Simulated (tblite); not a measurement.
## C4H13NSi: single-point calculation

System: C4H13NSi (SiH2Me(NHiPr)).
Method: GFN2-xTB, R-SCC, GB solvent (tblite 0.8.0).

The geometry comes from this level: GFN2-xTB.

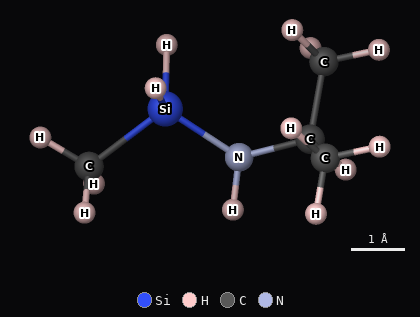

Figure 1. The input geometry (ball-and-stick view, seen at a tilt). Bond lengths as drawn: C–C 1.52 to 1.53 Å, C–H 1.08 to 1.10 Å, C–N 1.45 Å, C–Si 1.89 Å, H–N 1.01 Å, H–Si 1.47 to 1.48 Å and N–Si 1.72 Å.

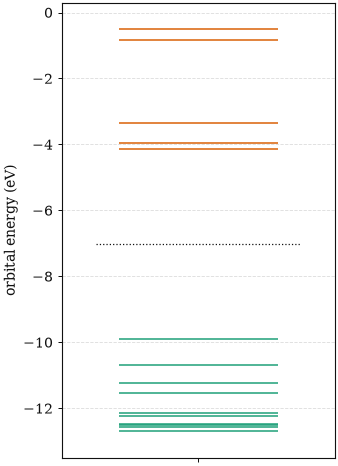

Figure 2. Orbital energies near the frontier; the dotted line parts filled from empty levels, and levels within 0.02 eV of each other stand side by side. Highest filled −9.90 eV, lowest empty −4.12 eV, 5.78 eV apart.

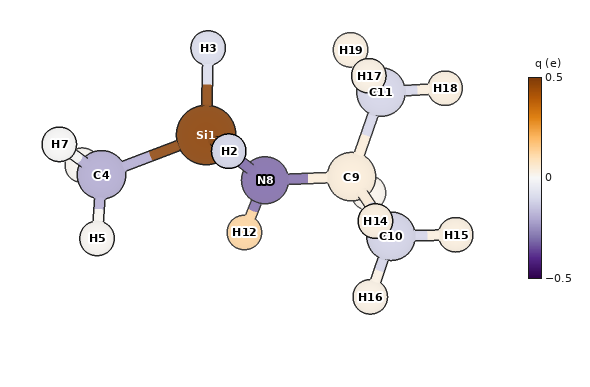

Figure 3. Mulliken charges, as the colour of each atom (ball-and-stick view, seen on its broad side; atoms are numbered from 1 in the order of the input). By element: Si +0.47, H −0.10 to +0.15, C −0.20 to +0.05 and N −0.33 e.

The input that produced these results follows, with the program's output.

Input (run.py)
```python
import json
import numpy as np
from tblite.interface import Calculator

symbols = ["Si", "H", "H", "C", "H", "H", "H", "N", "C", "C", "C", "H", "H", "H", "H", "H", "H", "H", "H"]
numbers = np.array([14, 1, 1, 6, 1, 1, 1, 7, 6, 6, 6, 1, 1, 1, 1, 1, 1, 1, 1])
positions = np.array([  # bohr
    [0.657681, 2.697735, -0.063041],
    [1.626336, 2.765652, 2.555363],
    [2.822230, 2.874255, -1.791574],
    [-1.541374, 5.477844, -0.542824],
    [-3.103025, 5.466562, 0.787638],
    [-2.329163, 5.499405, -2.435857],
    [-0.519467, 7.233645, -0.277034],
    [-1.088142, 0.072603, -0.841911],
    [-0.334444, -2.533518, -0.480671],
    [-0.770498, -3.403170, 2.245751],
    [2.419813, -2.902166, -1.225298],
    [-2.983859, 0.252184, -0.718965],
    [-1.512216, -3.700235, -1.736526],
    [0.392250, -2.287570, 3.520579],
    [-0.279472, -5.386740, 2.458042],
    [-2.742560, -3.155862, 2.773646],
    [3.645471, -1.877632, 0.063778],
    [2.907079, -4.897074, -1.164714],
    [2.733375, -2.195937, -3.126382],
])

calc = Calculator("GFN2-xTB", numbers, positions, charge=0, uhf=0)
calc.add("gb-solvation", 2, "p16")
result = calc.singlepoint()

print(f"E(total): {result.get('energy') * 2625.4996:.8f} kJ/mol")
eps = np.atleast_2d(result.get("orbital-energies")) * 27.211386
occ = np.atleast_2d(result.get("orbital-occupations"))
filled = occ.sum(axis=0) if eps.shape[0] == 1 else occ[0]
homo = np.nonzero(filled > 0.5)[0].max()
print("  MO   occupation   energy/eV")
for i in range(max(0, homo - 4), min(eps.shape[1], homo + 5)):
    print(f"{i + 1:4d} {filled[i]:10.4f} {eps[0, i]:12.4f}")
mu = result.get("dipole") * 2.541746
print(f"|mu|: {np.linalg.norm(mu):.4f} D, components " + " ".join(f"{c:.4f}" for c in mu))
q = result.get("charges")
print("Charges:", " ".join(f"{s}{i + 1}={c:+.4f}" for i, (s, c) in enumerate(zip(symbols, q))))
out = {k: np.asarray(result.get(k)).tolist() for k in ("energy", "gradient", "charges", "dipole", "orbital-energies", "orbital-occupations")}
out.update(symbols=symbols, positions=(positions * 0.529177210903).tolist())
json.dump(out, open("results.json", "w"))
```

Command:
```bash
python run.py
```

What the program printed
```
------------------------------------------------------------
  cycle        total energy    energy error   density error
------------------------------------------------------------
      1     -19.67903465688  -1.9954901E+01   2.2406183E-01
      2     -19.85068944111  -1.7165478E-01   7.5429227E-02
      3     -19.85895544104  -8.2659999E-03   7.5686843E-02
      4     -19.86640963597  -7.4541949E-03   3.3171138E-02
      5     -19.86438482460   2.0248114E-03   2.2579223E-02
      6     -19.86673212857  -2.3473040E-03   7.4977587E-03
      7     -19.86676666674  -3.4538173E-05   3.2307894E-03
      8     -19.86676605886   6.0787760E-07   1.0752931E-03
      9     -19.86677278393  -6.7250682E-06   7.0456639E-04
     10     -19.86677388524  -1.1013140E-06   3.1800073E-04
     11     -19.86677422174  -3.3649312E-07   4.3295925E-05
     12     -19.86677421556   6.1788867E-09   2.8586979E-05
     13     -19.86677422447  -8.9095593E-09   8.5805680E-06
------------------------------------------------------------

 total:                                   0.009 sec
E(total): -52160.20777963 kJ/mol
  MO   occupation   energy/eV
  15     2.0000     -12.1423
  16     2.0000     -11.5338
  17     2.0000     -11.2410
  18     2.0000     -10.6845
  19     2.0000      -9.8964
  20     0.0000      -4.1241
  21     0.0000      -3.9666
  22     0.0000      -3.3482
  23     0.0000      -0.8262
|mu|: 1.2841 D, components -0.7106 -1.0058 0.3638
Charges: Si1=+0.4749 H2=-0.0981 H3=-0.0933 C4=-0.2029 H5=+0.0112 H6=+0.0154 H7=+0.0004 N8=-0.3308 C9=+0.0546 C10=-0.1175 C11=-0.1184 H12=+0.1479 H13=+0.0229 H14=+0.0372 H15=+0.0394 H16=+0.0348 H17=+0.0346 H18=+0.0436 H19=+0.0442
```

Key numbers

- outcome: converged
- total energy: −19.866774 hartree
- basis functions: 42
- largest force: 0.029 eV/Å
- HOMO: −9.90 eV
- LUMO: −4.12 eV
- dipole moment: 1.28 D
- hardware: 1 thread of Intel Xeon @ 2.70GHz, 189 GiB of memory available, shared host
- peak memory: 0.069 GiB

Remarks

Settings chosen away from the usual ones: epsilon.

Run time: the tblite run behind this (19 atoms in its input) took 0.14 s (wall time) on one thread of Intel Xeon at 2.7 GHz. The machine was shared, so the time is rough.
